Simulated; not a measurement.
**C2H5NS (SMILES [H]/N=C(/C)S): B3LYP/6-31G(d) (spherical functions)**

Aim: the electronic atomisation energy of C2H5NS at B3LYP/6-31G* (spherical functions), from 5 runs. 

The calculation is run with an electronic-structure code.

82 further runs of the same task are left out: 82 set aside as unsound or not needed.

### Step 1. Starting point

The species is C2H5NS (9 atoms), meant as a singlet with charge 0. SMILES: `[H]/N=C(/C)S`. The coordinates come from a PBE0-D4/def2-TZVP relaxation. This is one conformer, not always the lowest.

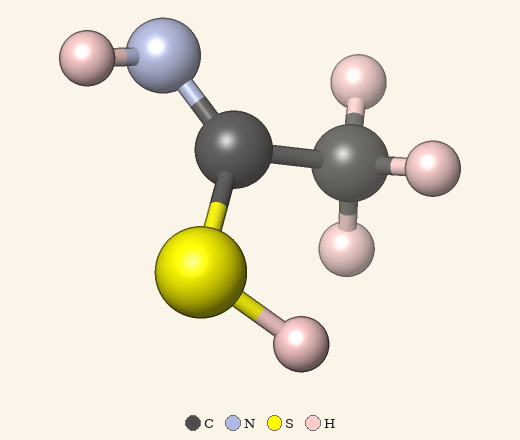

Viewed from a chosen angle; carbon dark grey, nitrogen light blue, sulfur yellow, hydrogen pink.

### Step 2. A single-point energy at B3LYP/6-31G(d) (spherical functions)

The input, molecule.yaml:

```yaml
basis:
  gaussian: {orbitals: 6-31G_st_-spherical.json}
crystal:
  periodic: [false, false, false]
  atoms:
    - symbol: C
      position_ang: [0.539700, 0.823300, -0.338400]
    - symbol: C
      position_ang: [-0.043800, -0.522700, -0.054500]
    - symbol: "N"
      position_ang: [0.371500, -1.552400, -0.654500]
    - symbol: S
      position_ang: [-1.341500, -0.591100, 1.162800]
    - symbol: H
      position_ang: [0.969200, 1.255300, 0.568800]
    - symbol: H
      position_ang: [-0.231300, 1.507700, -0.700900]
    - symbol: H
      position_ang: [1.316700, 0.718700, -1.094000]
    - symbol: H
      position_ang: [-0.111800, -2.401800, -0.366400]
    - symbol: H
      position_ang: [-1.380200, 0.716700, 1.459800]
hamiltonian: {xc: {name: B3LYP}}
accuracy: high
output: {orbitals: {seedname: orbitals}}
```

The basis set 6-31G* is read from a file made from the Basis Set Exchange's data (not shown).

The run is started by

```
$ dft run molecule.yaml --threads 1 --pin off --max-ram 3480MiB --events-out events.jsonl --progress --plain --runs-dir runs
```

Output:

```text
Warning: RAYON_NUM_THREADS=1 ignored (pool sized by the plan → 1); use --threads N
Functional definition: B3LYP
  name "B3LYP"
  parameter a0 = 0.2
  parameter ax = 0.72
  parameter ac = 0.81
  exchange = (1 - a0 - ax)*slater_x + ax*b88_x + a0*exact_x
  correlation = (1 - ac)*vwn_rpa_c + ac*lyp_c
1666 factors; integrals over basis functions are off by at most 3.6e-9 eV
mean field evaluation 1: about -14472.8265 eV, gradient 5.6e1 eV
mean field evaluation 2: about -14456.5236 eV, gradient 9.7e1 eV
mean field evaluation 4: about -14479.9175 eV, gradient 7.8e0 eV
mean field evaluation 8: about -14480.2729 eV, gradient 8.1e-1 eV
mean field evaluation 16: about -14480.2749 eV, gradient 1.1e-4 eV
mean field -14480.27491826 eV, -532.1402881633 hartree, gradient 1.7e-8 eV, S^2 0.000000; 0 other end points of the search recorded, 0 dependent functions left out
reference -14480.27495114 eV, -532.1402893716 hartree; 20, 20 occupied and 50, 50 virtual orbitals, 1666 factors
Total energy: -14480.27495114 eV, -532.1402893716 hartree
```

Wall time 6 s (1 thread of Arm Neoverse V1, shared host); peak memory 0.21 GiB.

### Step 3. The C atom

The input, input.yaml:

```yaml
basis:
  gaussian: {orbitals: 6-31G_st_-spherical.json}
crystal:
  periodic: [false, false, false]
  atoms:
    - symbol: C
      position_ang: [0.000000, 0.000000, 0.000000]
magnetization: {spin_polarized: true, initial_magnetization: 2}
hamiltonian: {xc: {name: B3LYP}}
accuracy: high
```

The basis set 6-31G* is read from a file made from the Basis Set Exchange's data (not shown).

Run the same way, it converges to -37.84469 Eh (log not shown).

### Step 4. The H atom, same level

The input, input.yaml:

```yaml
crystal:
  periodic: [false, false, false]
  atoms:
    - symbol: H
      position_ang: [0.000000, 0.000000, 0.000000]
basis:
  gaussian:
    orbitals: "6-31G*"
hamiltonian:
  xc: {name: B3LYP}
magnetization:
  spin_polarized: true
  initial_magnetization: 1
accuracy: high
```

Run the same way, it converges to -0.50027 Eh (log not shown).

### Step 5. The N atom

The input, in.yaml:

```yaml
crystal:
  periodic: [false, false, false]
  atoms:
    - {symbol: "N", position_ang: [0.000000, 0.000000, 0.000000]}
basis:
  gaussian:
    orbitals: 6-31G_st_-spherical.json
accuracy: high
hamiltonian:
  xc: {name: B3LYP}
magnetization:
  spin_polarized: true
  initial_magnetization: 3
```

The basis set 6-31G* is read from a file made from the Basis Set Exchange's data (not shown).

Run the same way, it converges to -54.58288 Eh (log not shown).

### Step 6. The S atom, same level

The input, input.yaml:

```yaml
crystal:
  periodic: [false, false, false]
  atoms:
    - {symbol: S, position_ang: [0.000000, 0.000000, 0.000000]}
basis:
  gaussian:
    orbitals: 6-31G_st_-spherical.json
accuracy: high
hamiltonian:
  xc: {name: B3LYP}
magnetization:
  spin_polarized: true
  initial_magnetization: 2
```

The basis set 6-31G* is read from a file made from the Basis Set Exchange's data (not shown).

Run the same way, it converges to -398.10192 Eh (log not shown).

### Step 7. Outcome

At B3LYP/6-31G* (spherical functions):

```
                     quantity          value
       molecule: total energy  -532.14029 Eh
        molecule: HOMO energy       -6.92 eV
        molecule: LUMO energy        0.06 eV
      molecule: HOMO–LUMO gap        6.98 eV
         C atom: total energy   -37.84469 Eh
                 C atom: ⟨S²⟩          2.002
         H atom: total energy    -0.50027 Eh
                 H atom: ⟨S²⟩          0.750
         N atom: total energy   -54.58288 Eh
                 N atom: ⟨S²⟩          3.752
         S atom: total energy  -398.10192 Eh
                 S atom: ⟨S²⟩          2.002
electronic atomisation energy      34.415 eV
```

What this shows: Taking the molecule apart into free atoms costs 34.42 eV (794 kcal/mol), before zero-point energy and without spin-orbit coupling.
